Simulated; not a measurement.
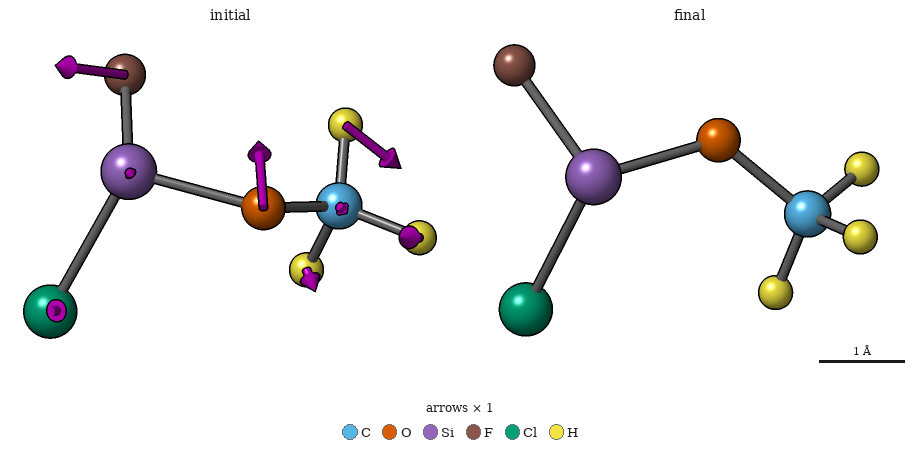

The structure of CH3ClFOSi (multiplicity 2) (coarse preliminary run) before (left) and after (right) a relaxation, at one scale. The purple arrows give the displacements, at their true length.

The picture is a ball-and-stick view, seen face on.

The start comes from a force field.

These are results of UKS PBE-D4/def2-SVP, not measurements. Set-up: force threshold 0.03 eV/Å; at most 200 steps.

**What changed between the two?**

After 34 accepted moves (37 points after the start) the energy has fallen by 10.2 kcal/mol. Largest force component: 2.7 eV/Å at the start, 0.018 eV/Å at the end. The line search rejected the trial steps at points 18, 20, 24 of the run, counted from 0. The atom that moves furthest after the best rigid fit is the F atom (1.25 Å). Largest moves by element: F 1.25 Å, O 1.14 Å, H 0.93 Å, Cl 0.40 Å, C 0.18 Å, Si 0.12 Å. Some distances before and after: F–Si 1.544 → 1.633 Å, Cl–Si 2.026 → 2.096 Å, C–H 1.063 → 1.109 Å, C–H 1.144 → 1.112 Å. Among the angles between lasting bonds that change: C–O–Si 118.8° → 126.7°, O–C–H 106.7° → 111.9°, O–C–H 112.9° → 107.9°. Among other motions, groups turn about O–Si by about 130°, C–O by about 95°. The run took about 110 core-seconds on a shared host.
